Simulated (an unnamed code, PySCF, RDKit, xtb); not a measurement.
# MgB3H3O: from the formula to a structure, part 3 of 3

Only the formula MgB3H3O is given. Aim: find the structure of lowest free energy at 400 K, then its properties.

xtb, the unnamed code and PySCF; isolated molecules. The steps go on from the part before.

## Step 14: Frequencies after a tight-binding relaxation (GFN2-xTB)

start.xyz reads:

```xyz
8
c977a
B     -0.590105     0.314172    -4.112126
B     -0.685415    -1.378204    -2.870813
B     -1.745010    -0.775753    -3.762619
Mg    -0.543156     1.093594    -1.910008
O      0.253760     1.203219    -3.836869
H     -0.500030     2.006763    -0.476995
H      0.325290    -1.705162    -2.344903
H     -2.880324    -0.748249    -4.105452
```

Command:

```console
$ xtb start.xyz --gfn 2 --ohess tight
```

Log (excerpt; [...] marks lines left out):

```text
[...]
         ::                     SUMMARY                     ::
         :::::::::::::::::::::::::::::::::::::::::::::::::::::
         :: total energy              -9.847239839721 Eh    ::
         :: gradient norm              0.000247761449 Eh/a0 ::
         :: HOMO-LUMO gap              2.269537703767 eV    ::
         ::.................................................::
         :: SCC energy                -9.957026760708 Eh    ::
         :: -> isotropic ES            0.092709165227 Eh    ::
         :: -> anisotropic ES         -0.001365694166 Eh    ::
         :: -> anisotropic XC         -0.004805126557 Eh    ::
         :: -> dispersion             -0.004090819644 Eh    ::
         :: repulsion energy           0.109786920987 Eh    ::
         :: add. restraining           0.000000000000 Eh    ::
         :: total charge              -0.000000000000 e     ::
         :::::::::::::::::::::::::::::::::::::::::::::::::::::
[...]
          | TOTAL ENERGY               -9.847239839719 Eh   |
          | TOTAL ENTHALPY             -9.804648218137 Eh   |
          | TOTAL FREE ENERGY          -9.843249210518 Eh   |
          | GRADIENT NORM               0.000247742291 Eh/α |
[...]
```

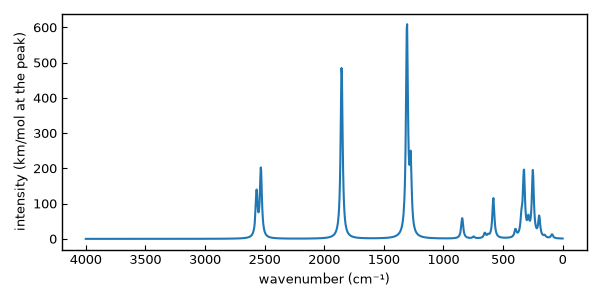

Harmonic infrared spectrum, unscaled, lines broadened by 10 cm⁻¹.

## Step 15: Electronic excitations (TD-B3LYP/def2-SVPD)

An in-house driver calls PySCF's response routines at TD-B3LYP/def2-SVPD; it has no typed input.

Log:

```text
coarse grid: 7832 points
cycle   1  E = -351.3044632250  dE =  4.988e-01  |g| = 7.969e-01  |ddm| = 4.155e+00
cycle   2  E = -350.7172109637  dE =  5.873e-01  |g| = 1.813e+00  |ddm| = 3.510e+00
cycle   3  E = -351.4290687090  dE = -7.119e-01  |g| = 2.565e-01  |ddm| = 2.312e+00
cycle   4  E = -351.4499598169  dE = -2.089e-02  |g| = 7.499e-02  |ddm| = 6.825e-01
cycle   5  E = -351.4519306716  dE = -1.971e-03  |g| = 1.389e-02  |ddm| = 1.834e-01
cycle   6  E = -351.4519959955  dE = -6.532e-05  |g| = 3.894e-03  |ddm| = 4.752e-02
cycle   7  E = -351.4520000948  dE = -4.099e-06  |g| = 1.620e-03  |ddm| = 1.451e-02
final grid: 72480 points
cycle   8  E = -351.5052875073  dE = -2.263e-05  |g| = 6.410e-03  |ddm| = 6.225e-02
cycle   9  E = -351.5052484787  dE =  3.903e-05  |g| = 1.430e-02  |ddm| = 3.085e-02
cycle  10  E = -351.5052977492  dE = -4.927e-05  |g| = 7.768e-04  |ddm| = 2.034e-02
cycle  11  E = -351.5052978613  dE = -1.121e-07  |g| = 4.414e-04  |ddm| = 2.435e-03
cycle  12  E = -351.5052979298  dE = -6.847e-08  |g| = 7.562e-05  |ddm| = 1.175e-03
cycle  13  E = -351.5052979317  dE = -1.903e-09  |g| = 2.855e-05  |ddm| = 2.359e-04
cycle  14  E = -351.5052979320  dE = -2.728e-10  |g| = 3.131e-06  |ddm| = 6.177e-05
converged SCF energy = -351.5052979320

Static polarisability (au): isotropic 76.868, principal 66.153 76.389 88.063

Singlet excitations
state   eV       nm        f      main configurations
  1   2.5234    491.3   0.00217   H->L 0.99
  2   4.1822    296.5   0.04057   H->L+1 0.79, H-2->L 0.19
  3   4.3355    286.0   0.00160   H-1->L 0.99
  4   4.9216    251.9   0.07413   H->L+2 0.92
  5   5.1502    240.7   0.03239   H-2->L 0.54, H->L+3 0.12, H->L+1 0.11
  6   5.5073    225.1   0.05743   H-1->L+1 0.75, H->L+3 0.12
  7   5.6453    219.6   0.04473   H->L+3 0.67, H->L+4 0.10
  8   5.9280    209.2   0.09812   H-2->L+1 0.71, H->L+4 0.21

Triplet excitations (Tamm-Dancoff, eV): 2.1433 3.1726 3.9259
```

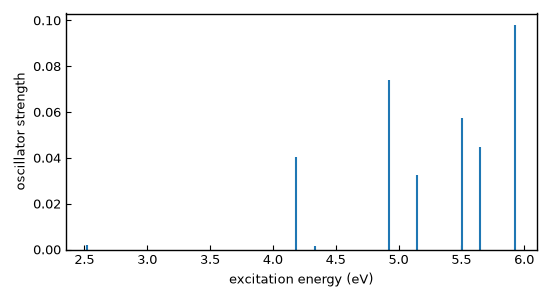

Vertical excitations as sticks.

The roots found:

| excited state | energy (eV) | strength |
| --- | --- | --- |
| 1 | 2.523 | 0.0022 |
| 2 | 4.182 | 0.0406 |
| 3 | 4.335 | 0.0016 |
| 4 | 4.922 | 0.0741 |
| 5 | 5.150 | 0.0324 |
| 6 | 5.507 | 0.0574 |
| 7 | 5.645 | 0.0447 |
| 8 | 5.928 | 0.0981 |

## Step 16: NMR shieldings (GIAO PBE0/pcSseg-1)

An in-house driver calls PySCF's response routines at GIAO PBE0/pcSseg-1; it has no typed input.

Log:

```text
coarse grid: 7832 points
cycle   1  E = -351.1498207638  dE =  5.398e-01  |g| = 7.667e-01  |ddm| = 2.687e+00
cycle   2  E = -350.7470029358  dE =  4.028e-01  |g| = 1.584e+00  |ddm| = 1.693e+00
cycle   3  E = -351.2637208891  dE = -5.167e-01  |g| = 2.253e-01  |ddm| = 1.232e+00
cycle   4  E = -351.2787775891  dE = -1.506e-02  |g| = 5.727e-02  |ddm| = 2.949e-01
cycle   5  E = -351.2798186865  dE = -1.041e-03  |g| = 1.451e-02  |ddm| = 6.629e-02
cycle   6  E = -351.2798850990  dE = -6.641e-05  |g| = 5.724e-03  |ddm| = 2.051e-02
cycle   7  E = -351.2798954758  dE = -1.038e-05  |g| = 1.649e-03  |ddm| = 7.329e-03
cycle   8  E = -351.2798964675  dE = -9.917e-07  |g| = 2.493e-04  |ddm| = 2.361e-03
final grid: 72480 points
cycle   9  E = -351.3188797647  dE = -6.930e-06  |g| = 1.240e-02  |ddm| = 2.166e-02
cycle  10  E = -351.3187748063  dE =  1.050e-04  |g| = 2.621e-02  |ddm| = 2.320e-02
cycle  11  E = -351.3189105091  dE = -1.357e-04  |g| = 1.133e-03  |ddm| = 1.629e-02
cycle  12  E = -351.3189108092  dE = -3.002e-07  |g| = 2.230e-04  |ddm| = 1.214e-03
cycle  13  E = -351.3189108226  dE = -1.341e-08  |g| = 1.138e-04  |ddm| = 3.432e-04
cycle  14  E = -351.3189108268  dE = -4.178e-09  |g| = 4.258e-05  |ddm| = 1.540e-04
cycle  15  E = -351.3189108275  dE = -6.380e-10  |g| = 8.119e-06  |ddm| = 5.501e-05
converged SCF energy = -351.3189108275

GIAO shielding tensors (ppm)
atom      isotropic    diamagn.    paramagn.     s11        s22        s33       span
  0 B       56.648     211.396    -154.748    -17.696      3.171    184.470    202.166
  1 B       19.351     202.082    -182.731    -58.463     16.366    100.151    158.614
  2 B      121.426     212.615     -91.189     59.253    126.413    178.613    119.360
  3 Mg     508.730     715.376    -206.647    394.939    518.102    613.148    218.208
  4 O      -10.442     415.229    -425.671   -332.676    -20.719    322.070    654.746
  5 H       26.479      28.867      -2.388     23.805     24.438     31.195      7.390
  6 H       25.366      31.512      -6.147     22.448     24.883     28.766      6.318
  7 H       28.978      31.629      -2.651     25.245     27.457     34.232      8.987
```

Isotropic shieldings (absolute, not shifts):

| atoms | shielding (ppm) |
| --- | --- |
| B1 | 56.6 |
| B2 | 19.4 |
| B3 | 121.4 |
| Mg4 | 508.7 |
| O5 | -10.4 |
| H6 | 26.48 |
| H7 | 25.37 |
| H8 | 28.98 |

## Step 17: The cation at the same geometry (PBE0/def2-TZVPD)

input.yaml reads:

```yaml
crystal:
  periodic: [false, false, false]
  atoms:
    - {symbol: B, position_ang: [-0.590105, 0.314172, -4.112126]}
    - {symbol: B, position_ang: [-0.685415, -1.378204, -2.870813]}
    - {symbol: B, position_ang: [-1.745010, -0.775753, -3.762619]}
    - {symbol: Mg, position_ang: [-0.543156, 1.093594, -1.910008]}
    - {symbol: O, position_ang: [0.253760, 1.203219, -3.836869]}
    - {symbol: H, position_ang: [-0.500030, 2.006763, -0.476995]}
    - {symbol: H, position_ang: [0.325290, -1.705162, -2.344903]}
    - {symbol: H, position_ang: [-2.880324, -0.748249, -4.105452]}
basis:
  gaussian:
    orbitals: def2-TZVPD
total_charge: 1
magnetization:
  spin_polarized: true
  initial_magnetization: 1
hamiltonian:
  xc: {name: PBE0}
```

Command:

```console
$ dft run input.yaml --threads 1 --pin off --max-ram 2610MiB --events-out events.jsonl --progress --plain --runs-dir runs
```

Log (excerpt; [...] marks lines left out):

```text
Warning: RAYON_NUM_THREADS=1 ignored (pool sized by the plan → 1); use --threads N
[... 2 set-up lines as earlier in the session ...]
[...]
1140 factors; their error is unknown
[...]
mean field -9553.54594821 eV, -351.0863379707 hartree, gradient 5.8e-5 eV, S^2 0.762581; 2 other end points of the search recorded, 0 dependent functions left out
reference -9553.54599472 eV, -351.0863396798 hartree; 19, 18 occupied and 194, 195 virtual orbitals, 1140 factors
Total energy: -9553.54599472 eV, -351.0863396798 hartree
```

Wall time 20 s (1 thread of Arm Neoverse V1, shared host); peak memory 0.56 GiB.

Difference from the parent: 8.79 eV.

## Step 18: The anion at the same geometry (PBE0/def2-TZVPD)

input.yaml, as its differences from that of step 17:

```diff
@@ -14,3 +14,7 @@
     orbitals: def2-TZVPD
-total_charge: 1
+scf:
+  lower_state_search: "off"
+hamiltonian:
+  xc: pbe0
+total_charge: -1
 magnetization:
@@ -18,3 +22 @@
   initial_magnetization: 1
-hamiltonian:
-  xc: {name: PBE0}
```

Command:

```console
$ dft run input.yaml --threads 1 --pin off --max-ram 2610MiB --events-out events.jsonl --progress --plain --runs-dir runs
```

Log (excerpt; [...] marks lines left out):

```text
Warning: RAYON_NUM_THREADS=1 ignored (pool sized by the plan → 1); use --threads N
[... 2 set-up lines as earlier in the session ...]
[...]
1140 factors; their error is unknown
[...]
mean field -9563.19647215 eV, -351.4409881842 hartree, gradient 9.5e-6 eV, S^2 0.760362; 0 other end points of the search recorded, 0 dependent functions left out
reference -9563.19652513 eV, -351.4409901313 hartree; 20, 19 occupied and 193, 194 virtual orbitals, 1140 factors
Total energy: -9563.19652513 eV, -351.4409901313 hartree
Checks for a lower state left out: stability, starts, cluster_reference, orbital_swaps, neighbouring_geometries, increment
```

Wall time 11 s (1 thread of Arm Neoverse V1, shared host).

Parent less the species with the added electron: 0.86 eV.

## Step 19: The triplet at the same geometry (PBE0/def2-TZVPD)

input.yaml, as its differences from that of step 18:

```diff
@@ -12,11 +12,4 @@
 basis:
-  gaussian:
-    orbitals: def2-TZVPD
-scf:
-  lower_state_search: "off"
-hamiltonian:
-  xc: pbe0
-total_charge: -1
-magnetization:
-  spin_polarized: true
-  initial_magnetization: 1
+  gaussian: {orbitals: def2-TZVPD}
+magnetization: {spin_polarized: true, initial_magnetization: 2}
+hamiltonian: {xc: {name: PBE0}}
```

Command:

```console
$ dft run input.yaml --threads 1 --pin off --max-ram 2610MiB --events-out events.jsonl --progress --plain --runs-dir runs
```

Log (excerpt; [...] marks lines left out):

```text
Warning: RAYON_NUM_THREADS=1 ignored (pool sized by the plan → 1); use --threads N
[... 2 set-up lines as earlier in the session ...]
[...]
1140 factors; their error is unknown
[...]
mean field -9560.27257438 eV, -351.3335369228 hartree, gradient 5.8e-5 eV, S^2 2.012117; 2 other end points of the search recorded, 0 dependent functions left out
reference -9560.27262321 eV, -351.3335387174 hartree; 20, 18 occupied and 193, 195 virtual orbitals, 1140 factors
Total energy: -9560.27262321 eV, -351.3335387174 hartree
```

It took 22 s on 1 thread of Arm Neoverse V1, shared host; peak memory 0.56 GiB.

It lies 2.06 eV above the singlet.

## Step 20: Stability of the closed-shell solution (PBE0/def2-SVP)

input.xyz reads:

```xyz
8

B     -0.590105     0.314172    -4.112126
B     -0.685415    -1.378204    -2.870813
B     -1.745010    -0.775753    -3.762619
Mg    -0.543156     1.093594    -1.910008
O      0.253760     1.203219    -3.836869
H     -0.500030     2.006763    -0.476995
H      0.325290    -1.705162    -2.344903
H     -2.880324    -0.748249    -4.105452
```

input.py reads:

```python
# B3H3MgO
from pyscf import gto, dft

mol = gto.Mole()
mol.atom = 'input.xyz'
mol.spin = 0
mol.basis = 'def2-svp'
mol.verbose = 3
mol.charge = 0
mol.max_memory = 1860
mol.build()

mf = dft.RKS(mol, xc='pbe0')
mf = mf.density_fit(auxbasis='def2-universal-jkfit')
mf.max_cycle = 100
mf.grids.level = 3
mf.kernel()
if not mf.converged:
    mf = mf.newton().run(mf.mo_coeff, mf.mo_occ)

e_final = mf.e_tot
print('Final energy', e_final)
mo_i, mo_e, stable_i, stable_e = mf.stability(internal=True, external=True, return_status=True)
print('stable: internal', stable_i, 'external', stable_e)
```

Command:

```console
$ OMP_NUM_THREADS=1 python input.py
```

Log:

```text
converged SCF energy = -351.166300176044
Final energy -351.16630017604405
<class 'pyscf.df.df_jk.DFRKS'> wavefunction is stable in the internal stability analysis
<class 'pyscf.df.df_jk.DFRKS'> wavefunction is stable in the real -> complex stability analysis
<class 'pyscf.df.df_jk.DFRKS'> wavefunction is stable in the RHF/RKS -> UHF/UKS stability analysis
stable: internal True external True
```

## Step 21: Summary of results

This closing draws on all 3 parts.

| quantity | value |
| --- | --- |
| lowest structure found | [BH]1[BH][MgH]2[O][B]12 ‡, singlet, C1 |
| next finalist | [Mg][BH]1[BH]2[O][BH]12 ‡, singlet, 2.3 kcal/mol higher in G |
| share at equilibrium, among the finalists | 94.7 % |
| funnel | 56 starts, 38 minima at GFN2-xTB, 18 screening runs, 6 relaxed, 3 ranked |
| harmonic wavenumbers, lowest and highest (B3LYP/6-31G*) | 105 and 2773 cm⁻¹ |
| rotational constants, same geometry | 0.2219, 0.1395, 0.1043 cm⁻¹ |
| dipole moment (PBE0/def2-TZVPD) | 0.68 D |
| HOMO energy (PBE0/def2-TZVPD) | -6.89 eV |
| LUMO energy (PBE0/def2-TZVPD) | -2.62 eV |
| HOMO–LUMO gap (PBE0/def2-TZVPD) | 4.26 eV |
| lowest excitation (TD-B3LYP/def2-SVPD) | 2.52 eV (f = 0.002) |
| strongest of the states computed, same level | 5.93 eV (f = 0.098) |
| lowest triplet excitation, same level, Tamm-Dancoff | 2.14 eV |
| vertical ionisation energy | 8.79 eV |
| vertical electron affinity | 0.86 eV |
| vertical triplet less singlet | +2.06 eV |

What this shows: The search ends on `[BH]1[BH][MgH]2[O][B]12` ‡. The margin, 2.3 kcal/mol, is modest. The thermal terms turn the order: in electronic energy alone `[Mg][BH]1[BH]2[O][BH]12` ‡ is lowest. HF/def2-SVP already puts its bonding pattern lowest among the structures in one piece; B3LYP/6-31G* and MP2/def2-SVP favour the singlet [Mg][BH]1[BH]2[O][BH]12 ‡. A large T1 diagnostic among the finalists warns that one reference determinant may not suffice. It concerns: the finalist [BH]1[BH]2[BH]3[O][Mg]123 ‡ (singlet). The search is not exhaustive (a finite list of starts, one conformer a finalist), so a lower isomer can't be ruled out. Patterns outside the rules of the enumeration were met only by chance. Bonds to the alkali or alkaline-earth atom are largely ionic, and its place along soft bends is ill-defined.

‡ marks the bonded skeleton alone, with all bonds drawn single: no Lewis structure was assigned that passes a check against the bond lengths.
